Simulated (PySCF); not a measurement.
# 1,5-dimethyl-1h-pyrazole (C₅H₈N₂): a tour of settings

Which settings matter for 1,5-dimethyl-1h-pyrazole (C₅H₈N₂) (`Cc1ccnn1C`), and how do bad ones show?

The runs use PySCF 2.14.0, with density-fitted response routines of our own; the level of theory stands in each step. All values are computed, except where a source is named. Atoms are numbered from 0 throughout.

**1. Starting geometry**

15 atoms, charge 0, multiplicity 1; geometry from: GFN2-xTB.

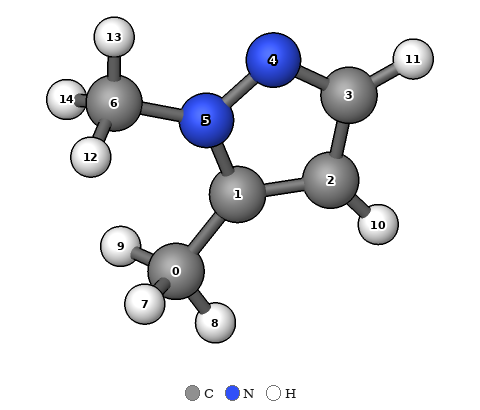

As it starts; carbon grey, nitrogen blue, hydrogen white, atoms numbered; sticks join atoms by distance.

**2. TDDFT and polarisability: wB97X/def2-SVPD**

What the job is given:

```
{"job": {"kind": "uv", "xc": "wB97X", "basis": "def2-SVPD", "nstates": 25, "ntriplets": 2, "tda": false, "scf": {"level_shift": 0.1, "guess": "huckel"}}, "charge": 0, "multiplicity": 1}
C     -1.497080    -0.979473     0.104371
C     -0.062805    -0.610901    -0.002261
C      1.073523    -1.387230    -0.101106
C      2.128686    -0.470293    -0.175198
N      1.680221     0.768832    -0.125749
N      0.356232     0.675921    -0.020816
C     -0.450785     1.856638     0.056972
H     -1.928727    -0.596134     1.029635
H     -1.600053    -2.060958     0.093607
H     -2.065567    -0.566816    -0.729689
H      1.131356    -2.456395    -0.118218
H      3.179371    -0.663056    -0.262204
H     -1.012854     1.881660     0.993387
H      0.217352     2.714017     0.013680
H     -1.153284     1.902179    -0.778321
```

Level: TDDFT wB97X/def2-SVPD, vertical, gas phase, core orbitals frozen in the response.

Started as:

```sh
OMP_NUM_THREADS=1 python probes_run.py task.json out
```

This one command runs all jobs of the session in turn.

Output:

```text
final grid: 121000 points
cycle   1  E = -303.7164129519  dE = -2.452e+00  |g| = 1.915e+00  |ddm| = 1.027e+01
cycle   2  E = -304.0010205922  dE = -2.846e-01  |g| = 1.596e+00  |ddm| = 8.015e+00
cycle   3  E = -304.5371573222  dE = -5.361e-01  |g| = 2.080e-01  |ddm| = 3.089e+00
cycle   4  E = -304.5487995123  dE = -1.164e-02  |g| = 5.294e-02  |ddm| = 5.634e-01
cycle   5  E = -304.5499256300  dE = -1.126e-03  |g| = 1.595e-02  |ddm| = 2.307e-01
cycle   6  E = -304.5500405112  dE = -1.149e-04  |g| = 7.852e-03  |ddm| = 7.917e-02
cycle   7  E = -304.5500694555  dE = -2.894e-05  |g| = 2.108e-03  |ddm| = 4.050e-02
cycle   8  E = -304.5500730262  dE = -3.571e-06  |g| = 1.007e-03  |ddm| = 1.419e-02
cycle   9  E = -304.5500736057  dE = -5.795e-07  |g| = 3.569e-04  |ddm| = 3.509e-03
cycle  10  E = -304.5500737205  dE = -1.148e-07  |g| = 1.316e-04  |ddm| = 1.459e-03
cycle  11  E = -304.5500737397  dE = -1.924e-08  |g| = 5.732e-05  |ddm| = 9.689e-04
cycle  12  E = -304.5500737428  dE = -3.090e-09  |g| = 1.971e-05  |ddm| = 5.327e-04
cycle  13  E = -304.5500737431  dE = -3.666e-10  |g| = 8.175e-06  |ddm| = 2.192e-04
level shift removed, Fock matrix diagonalised once more
converged SCF energy = -304.5500737431

Static polarisability (au): isotropic 70.651, principal 50.187 76.780 84.987

Singlet excitations
state   eV       nm        f      main configurations
  1   6.8171    181.9   0.14544   H->L+1 0.53, H-1->L+1 0.34
  2   6.9955    177.2   0.09535   H-1->L+1 0.48, H->L+1 0.38, H->L+4 0.09
  3   7.0955    174.7   0.00236   H->L 0.80
  4   7.1247    174.0   0.00680   H-2->L+1 0.90
  5   7.4647    166.1   0.04726   H-1->L 0.77, H-1->L+3 0.11
  6   8.1853    151.5   0.00470   H->L+2 0.39, H->L+3 0.14, H-1->L+2 0.14
  7   8.3074    149.2   0.44576   H->L+4 0.76, H-1->L+1 0.14
  8   8.3172    149.1   0.00965   H->L+3 0.65
  9   8.4298    147.1   0.00565   H-1->L+3 0.42, H->L+2 0.25, H-1->L+2 0.15
 10   8.4452    146.8   0.28149   H-1->L+4 0.88
 11   8.8509    140.1   0.01416   H-1->L+2 0.31, H->L+5 0.17, H->L+2 0.15
 12   8.8766    139.7   0.00045   H-2->L 0.68, H-2->L+3 0.18
 13   8.8994    139.3   0.00008   H-2->L+4 0.76
 14   8.9639    138.3   0.00339   H->L+5 0.38, H-1->L+2 0.16
 15   9.1085    136.1   0.00005   H-1->L+5 0.70
 16   9.2789    133.6   0.05148   H->L+7 0.88
 17   9.3089    133.2   0.01489   H->L+6 0.61, H->L+8 0.20
 18   9.5803    129.4   0.00561   H->L+8 0.59, H->L+6 0.20
 19   9.6178    128.9   0.03426   H-1->L+7 0.85
 20   9.6304    128.7   0.01172   H-1->L+8 0.56, H-1->L+6 0.18
 21   9.7172    127.6   0.00721   H-2->L+3 0.54, H-2->L+2 0.15, H-2->L+6 0.14
 22   9.7785    126.8   0.00050   H-1->L+6 0.54, H-1->L+8 0.13
 23   9.9333    124.8   0.00011   H-3->L+1 0.47, H->L+9 0.27
 24   9.9442    124.7   0.00827   H-3->L+1 0.38, H->L+9 0.35
 25  10.0158    123.8   0.04041   H-2->L+2 0.53, H-2->L+5 0.16, H-2->L+8 0.14

Triplet excitations (Tamm-Dancoff, eV): 4.7498 5.4572
```

Wall time 1.8 min (1 thread of Arm Neoverse V2, shared host); peak memory 0.92 GiB.

Frontier orbitals and where they lie:

| orbital | eV | atoms |
| --- | --- | --- |
| HOMO−3 | -13.13 | C2 20 %, C1 19 %, C0 17 % |
| HOMO−2 | -10.52 | N4 63 %, C3 12 %, N5 9 % |
| HOMO−1 | -9.37 | N5 29 %, C3 26 %, C2 19 % |
| HOMO | -9.06 | N4 28 %, C1 25 %, C2 20 % |
| LUMO | 2.39 | C0 22 %, C6 18 %, C1 8 % |
| LUMO+1 | 2.82 | N4 21 %, C1 19 %, N5 18 % |
| LUMO+2 | 3.21 | C6 21 %, H8 12 %, C2 11 % |

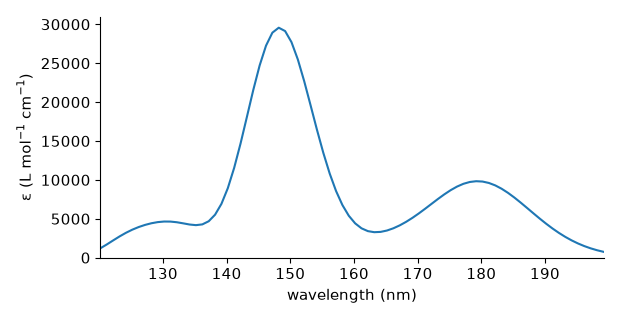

Absorption spectrum: each of the 25 states is a Gaussian band of 0.4 eV half-width at 1/e. Beyond the last state computed it falls off for lack of states.

Further results of this job:

| property | computed |
| --- | --- |
| dipole moment (D) | 2.83 |
| polarisability (Å³) | 10.47 |
| HOMO–LUMO gap (eV) | 11.45 |
| −ε(HOMO) (eV) | 9.06 |

**3. Spin-spin couplings: HCTH407/IGLO-II**

Settings changed since step 2:

```diff
@@ -1,2 +1,2 @@
-{"job": {"kind": "uv", "xc": "wB97X", "basis": "def2-SVPD", "nstates": 25, "ntriplets": 2, "tda": false, "scf": {"level_shift": 0.1, "guess": "huckel"}}, "charge": 0, "multiplicity": 1}
+{"job": {"kind": "j", "xc": "HCTH407", "basis": "IGLO-II"}, "charge": 0, "multiplicity": 1}
 C     -1.497080    -0.979473     0.104371
```

Method: HCTH407/IGLO-II indirect spin-spin coupling, non-relativistic, gas phase.

Output:

```text
coarse grid: 12520 points
cycle   1  E = -304.8088649267  dE =  9.720e-01  |g| = 5.748e-01  |ddm| = 3.213e+00
cycle   2  E = -304.6699010327  dE =  1.390e-01  |g| = 9.535e-01  |ddm| = 1.370e+00
cycle   3  E = -304.8813655831  dE = -2.115e-01  |g| = 2.477e-01  |ddm| = 9.045e-01
cycle   4  E = -304.8953811804  dE = -1.402e-02  |g| = 6.891e-02  |ddm| = 2.385e-01
cycle   5  E = -304.8964063333  dE = -1.025e-03  |g| = 2.436e-02  |ddm| = 6.552e-02
cycle   6  E = -304.8965035151  dE = -9.718e-05  |g| = 1.168e-02  |ddm| = 2.352e-02
cycle   7  E = -304.8965313310  dE = -2.782e-05  |g| = 3.585e-03  |ddm| = 1.288e-02
cycle   8  E = -304.8965346621  dE = -3.331e-06  |g| = 4.000e-04  |ddm| = 3.233e-03
final grid: 121000 points
cycle   9  E = -304.8750408570  dE = -2.159e-04  |g| = 4.756e-03  |ddm| = 5.698e-02
cycle  10  E = -304.8750307739  dE =  1.008e-05  |g| = 8.191e-03  |ddm| = 7.550e-03
cycle  11  E = -304.8750440378  dE = -1.326e-05  |g| = 2.283e-03  |ddm| = 6.395e-03
cycle  12  E = -304.8750452494  dE = -1.212e-06  |g| = 6.917e-04  |ddm| = 2.267e-03
cycle  13  E = -304.8750453521  dE = -1.027e-07  |g| = 2.188e-04  |ddm| = 5.698e-04
cycle  14  E = -304.8750453607  dE = -8.543e-09  |g| = 8.907e-05  |ddm| = 2.153e-04
cycle  15  E = -304.8750453623  dE = -1.618e-09  |g| = 3.022e-05  |ddm| = 8.739e-05
cycle  16  E = -304.8750453625  dE = -2.156e-10  |g| = 7.446e-06  |ddm| = 2.978e-05
converged SCF energy = -304.8750453625

Indirect spin-spin couplings (Hz)
  i      j    bonds     total        FC       PSO       DSO        SD
  0 C    1 C    1     44.479    45.319    -1.106     0.266         -
  0 C    2 C    2      5.567     5.836    -0.240    -0.029         -
  0 C    3 C    3      4.989     5.047     0.031    -0.088         -
  0 C    4 N    3      0.702     0.627     0.070     0.043    -0.038
  0 C    5 N    2     -1.778    -1.939     0.174    -0.007    -0.007
  0 C    6 C    3      0.784     0.793    -0.018     0.010         -
  0 C    7 H    1    103.287   101.636     0.915     0.736         -
  0 C    8 H    1    106.421   104.879     0.838     0.704         -
  0 C    9 H    1    103.205   101.552     0.916     0.737         -
  0 C   10 H    3      1.419     1.494     0.029    -0.104         -
  0 C   13 H    4      0.661     0.679     0.338    -0.356         -
  1 C    2 C    1     67.861    73.506    -5.952     0.307         -
  1 C    3 C    2      3.870     4.076    -0.238     0.031         -
  1 C    4 N    2      1.604     1.290     1.042     0.013    -0.742
  1 C    5 N    1    -11.840   -14.967     3.655    -0.152    -0.375
  1 C    6 C    2      5.227     5.524    -0.262    -0.035         -
  1 C    7 H    2     -8.713    -8.732    -0.015     0.034         -
  1 C    8 H    2     -5.723    -5.570    -0.197     0.044         -
  1 C    9 H    2     -8.724    -8.742    -0.018     0.036         -
  1 C   10 H    2      6.180     7.230    -0.756    -0.294         -
  1 C   11 H    3      4.124     4.369     0.316    -0.562         -
  1 C   12 H    3      0.640     0.785    -0.115    -0.030         -
  1 C   13 H    3      4.699     4.807     0.402    -0.510         -
  1 C   14 H    3      0.638     0.783    -0.115    -0.030         -
  2 C    3 C    1     46.979    51.888    -5.180     0.270         -
  2 C    4 N    2      2.128     1.610     0.379     0.013     0.126
  2 C    5 N    2     -8.759    -8.405    -0.055    -0.014    -0.285
  2 C    6 C    3      0.810     0.842     0.078    -0.110         -
  2 C    7 H    3      3.039     3.105     0.245    -0.311         -
  2 C    8 H    3      2.824     3.035    -0.302     0.090         -
  2 C    9 H    3      3.061     3.127     0.247    -0.312         -
  2 C   10 H    1    148.175   146.889     0.287     0.999         -
  2 C   11 H    2      8.271     9.095    -0.407    -0.417         -
  2 C   12 H    4     -0.449    -0.377     0.261    -0.333         -
  2 C   14 H    4     -0.448    -0.376     0.261    -0.333         -
  3 C    4 N    1      3.834    -0.831     5.487    -0.098    -0.724
  3 C    5 N    2     -0.996    -0.583     0.168    -0.006    -0.576
  3 C    6 C    3      6.484     6.577     0.030    -0.122         -
  3 C    7 H    4     -1.213    -1.105     0.221    -0.330         -
  3 C    8 H    4     -0.459    -0.397     0.225    -0.287         -
  3 C    9 H    4     -1.199    -1.090     0.221    -0.330         -
  3 C   10 H    2      2.817     3.741    -0.556    -0.368         -
  3 C   11 H    1    161.328   160.383    -0.104     1.049         -
  3 C   13 H    4     -0.350    -0.298     0.321    -0.372         -
  4 N    5 N    1    -15.265   -12.910    -2.398     0.054    -0.011
  4 N    6 C    2    -10.341   -10.588     0.267     0.013    -0.032
  4 N    7 H    4     -0.328    -0.397    -0.067     0.141    -0.005
  4 N    9 H    4     -0.322    -0.391    -0.066     0.140    -0.005
  4 N   10 H    3     -0.496    -0.678    -0.096     0.257     0.022
  4 N   11 H    2    -12.669   -13.724     0.862     0.143     0.050
  4 N   12 H    3     -1.307    -1.423    -0.027     0.151    -0.008
  4 N   13 H    3     -2.173    -2.318     0.246    -0.107     0.006
  4 N   14 H    3     -1.306    -1.422    -0.026     0.151    -0.008
  5 N    6 C    1    -15.927   -15.607     0.300    -0.121    -0.499
  5 N    7 H    3     -0.517    -0.580     0.085    -0.029     0.006
  5 N    8 H    3     -4.006    -4.030    -0.115     0.156    -0.018
  5 N    9 H    3     -0.543    -0.605     0.087    -0.030     0.006
  5 N   10 H    3     -5.011    -5.054    -0.171     0.218    -0.004
  5 N   11 H    3     -8.352    -8.397    -0.151     0.250    -0.054
  5 N   12 H    2      1.922     1.994    -0.054    -0.018     0.000
  5 N   13 H    2      3.655     3.772    -0.058    -0.027    -0.033
  5 N   14 H    2      1.939     2.012    -0.054    -0.018    -0.000
  6 C   10 H    4      0.251     0.303     0.387    -0.439         -
  6 C   11 H    4      0.267     0.313     0.398    -0.444         -
  6 C   12 H    1    111.703   110.525     0.374     0.804         -
  6 C   13 H    1    114.436   113.458     0.185     0.793         -
  6 C   14 H    1    111.646   110.468     0.374     0.804         -
  7 H    8 H    2    -14.505   -14.460     2.471    -2.516         -
  7 H    9 H    2    -15.566   -15.569     2.369    -2.366         -
  7 H   10 H    4     -1.336    -1.198     1.039    -1.177         -
  7 H   11 H    5      0.211     0.357     1.249    -1.396         -
  7 H   12 H    5      0.270     0.144    -1.618     1.745         -
  7 H   14 H    5      0.539     0.594    -0.151     0.095         -
  8 H    9 H    2    -14.531   -14.487     2.464    -2.509         -
  8 H   11 H    5      0.309     0.420     1.076    -1.188         -
  9 H   10 H    4     -1.324    -1.186     1.046    -1.184         -
  9 H   11 H    5      0.214     0.360     1.249    -1.395         -
  9 H   12 H    5      0.540     0.595    -0.160     0.105         -
  9 H   14 H    5      0.263     0.134    -1.637     1.766         -
 10 H   11 H    3      1.983     2.255     0.798    -1.070         -
 10 H   12 H    5     -0.408    -0.268     1.192    -1.332         -
 10 H   13 H    5      0.299     0.473     1.449    -1.623         -
 10 H   14 H    5     -0.409    -0.269     1.193    -1.333         -
 11 H   12 H    5     -0.446    -0.302     1.367    -1.511         -
 11 H   14 H    5     -0.446    -0.303     1.366    -1.510         -
 12 H   13 H    2    -14.716   -14.590     2.314    -2.440         -
 12 H   14 H    2    -12.570   -12.504     2.294    -2.360         -
 13 H   14 H    2    -14.727   -14.602     2.312    -2.438         -
```

Run time: 37 s. Hardware: 1 thread of Arm Neoverse V2, shared host; peak memory 0.63 GiB.

Couplings of 1 Hz or more over one to four bonds, nine at most for each number, with means over like pairs (isotopes 13C, 1H, 15N):

| pair | bonds | J (Hz) | Fermi contact (Hz) | dihedral (°) |
| --- | --- | --- | --- | --- |
| C3–H11 | 1 | 161.3 | 160.4 | – |
| C2–H10 | 1 | 148.2 | 146.9 | – |
| C6–H12 | 1 | 112.6 | 111.5 | – |
| C0–H7 | 1 | 104.3 | 102.7 | – |
| C1–C2 | 1 | 67.9 | 73.5 | – |
| C2–C3 | 1 | 47.0 | 51.9 | – |
| C0–C1 | 1 | 44.5 | 45.3 | – |
| N5–C6 | 1 | -15.9 | -15.6 | – |
| N4–N5 | 1 | -15.3 | -12.9 | – |
| H7–H8 | 2 | -14.9 | -14.8 | – |
| H12–H13 | 2 | -14.0 | -13.9 | – |
| N4–H11 | 2 | -12.7 | -13.7 | – |
| N4–C6 | 2 | -10.3 | -10.6 | – |
| C2–N5 | 2 | -8.8 | -8.4 | – |
| C2–H11 | 2 | 8.3 | 9.1 | – |
| C1–H7 | 2 | -7.7 | -7.7 | – |
| C1–H10 | 2 | 6.2 | 7.2 | – |
| C0–C2 | 2 | 5.6 | 5.8 | – |
| N5–H11 | 3 | -8.4 | -8.4 | 180 |
| C3–C6 | 3 | 6.5 | 6.6 | 180 |
| N5–H10 | 3 | -5.0 | -5.1 | -180 |
| C0–C3 | 3 | 5.0 | 5.0 | 180 |
| C1–H11 | 3 | 4.1 | 4.4 | -180 |
| C2–H7 | 3 | 3.0 | 3.1 | – |
| C1–H12 | 3 | 2.0 | 2.1 | – |
| H10–H11 | 3 | 2.0 | 2.3 | 0 |
| N5–H7 | 3 | -1.7 | -1.7 | – |

Means hide unlike values in this fixed geometry: C1–H12 from 0.6 to 4.7 Hz. They hold only if the pairs exchange fast.

The spin-dipole term was solved for some atoms only; pairs without it lack that part.

Quadrupole couplings from the field gradients of the same density:

| atom | isotope | eQq/h (MHz) | η |
| --- | --- | --- | --- |
| N4 | 14N | -4.467 | 0.82 |
| N5 | 14N | -3.783 | 0.29 |

**4. TDDFT and polarisability: BP86/def2-SVPD**

Settings changed since step 3:

```diff
@@ -1,2 +1,2 @@
-{"job": {"kind": "j", "xc": "HCTH407", "basis": "IGLO-II"}, "charge": 0, "multiplicity": 1}
+{"job": {"kind": "uv", "xc": "BP86", "basis": "def2-SVPD", "nstates": 1, "ntriplets": 5, "tda": false}, "charge": 0, "multiplicity": 1}
 C     -1.497080    -0.979473     0.104371
```

With the program's defaults for keys left out, this is: TDDFT BP86/def2-SVPD, vertical, gas phase, core orbitals frozen in the response.

Output:

```text
coarse grid: 12520 points
cycle   1  E = -304.4942130067  dE =  9.353e-01  |g| = 5.580e-01  |ddm| = 7.914e+00
cycle   2  E = -304.3326805092  dE =  1.615e-01  |g| = 9.862e-01  |ddm| = 3.153e+00
cycle   3  E = -304.5624697143  dE = -2.298e-01  |g| = 2.566e-01  |ddm| = 1.856e+00
cycle   4  E = -304.5784671864  dE = -1.600e-02  |g| = 5.205e-02  |ddm| = 5.552e-01
cycle   5  E = -304.5790000914  dE = -5.329e-04  |g| = 2.594e-02  |ddm| = 1.477e-01
cycle   6  E = -304.5791218595  dE = -1.218e-04  |g| = 1.093e-02  |ddm| = 7.637e-02
cycle   7  E = -304.5791470929  dE = -2.523e-05  |g| = 3.766e-03  |ddm| = 3.849e-02
cycle   8  E = -304.5791509139  dE = -3.821e-06  |g| = 2.648e-04  |ddm| = 6.915e-03
final grid: 121000 points
cycle   9  E = -304.6288098773  dE = -5.676e-05  |g| = 4.595e-03  |ddm| = 2.388e-01
cycle  10  E = -304.6288019865  dE =  7.891e-06  |g| = 7.143e-03  |ddm| = 2.296e-02
cycle  11  E = -304.6288142838  dE = -1.230e-05  |g| = 2.239e-03  |ddm| = 1.768e-02
cycle  12  E = -304.6288154538  dE = -1.170e-06  |g| = 2.218e-04  |ddm| = 4.436e-03
cycle  13  E = -304.6288154619  dE = -8.032e-09  |g| = 1.420e-04  |ddm| = 8.055e-04
cycle  14  E = -304.6288154666  dE = -4.744e-09  |g| = 2.013e-05  |ddm| = 3.401e-04
cycle  15  E = -304.6288154667  dE = -7.265e-11  |g| = 1.047e-05  |ddm| = 5.366e-05
converged SCF energy = -304.6288154667

Static polarisability (au): isotropic 73.770, principal 51.408 80.513 89.389

Singlet excitations
state   eV       nm        f      main configurations
  1   5.8304    212.7   0.00040   H->L+1 1.00

Triplet excitations (Tamm-Dancoff, eV): 4.7124 5.1941 5.7218 5.7926 6.0015
```

Run time: 36 s. Hardware: 1 thread of Arm Neoverse V2, shared host; peak memory 0.63 GiB.

Key values: HOMO -5.77 eV, LUMO -0.38 eV; lowest singlet 5.83 eV.

[end of part 1 of 2]
